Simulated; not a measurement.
# Electronic density of states of amorphous Ga₂O₃ at 4.21 g/cm³ by PBEsol, PBE, r²SCAN and HSE06

Amorphous Ga₂O₃ at 4.21 g/cm³. The cell has 80 atoms. It was melted and quenched with a machine-learned potential, then relaxed with PBE. The same atoms were then run with PBEsol, PBE, r²SCAN and HSE06, each at the Γ point alone. Each curve has its zero at its own highest filled level.

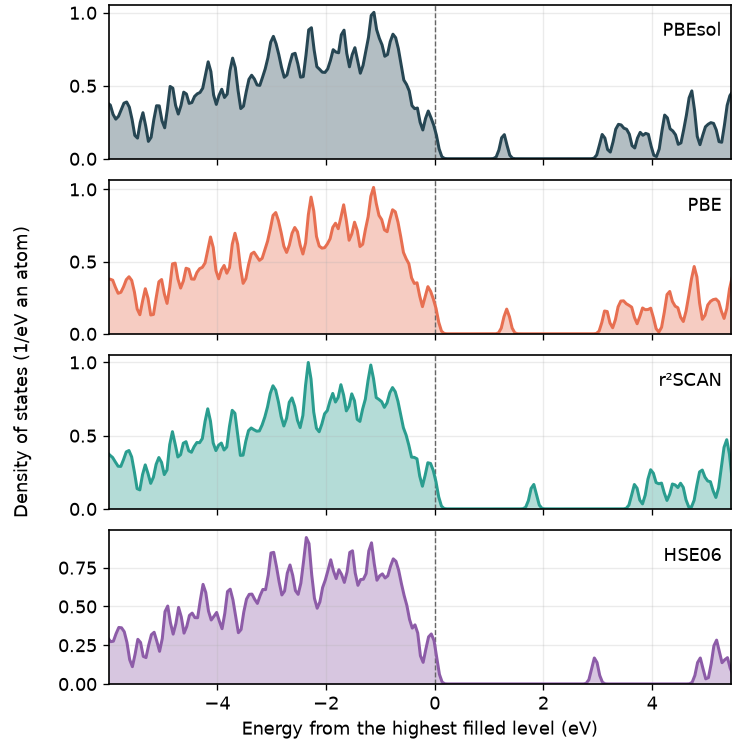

```
functional  gap (eV)
    PBEsol      1.27
       PBE      1.32
    r²SCAN      1.81
     HSE06      2.95
```

The lone PBEsol peak at 1.3 eV is a single level: the Γ point catches only the bottom of that band here and with the other functionals, and more k-points would fill the empty stretch above it. From PBEsol to HSE06 the gap grows by 1.68 eV, from 1.27 to 2.95 eV.

Values given without a source come from calculations.

Run times and hardware (SCF and DOS, Ga2O3, 80 atoms, k-mesh 1×1×1), all on 4 threads of Arm Neoverse V1, shared host:

| level | cutoff | wall time |
| --- | --- | --- |
| PBE | 420 eV | 25 s |
| HSE06 | 420 eV | 6.7 min |
| r2SCAN | 500 eV | 54 s |
| PBEsol | 420 eV | 24 s |
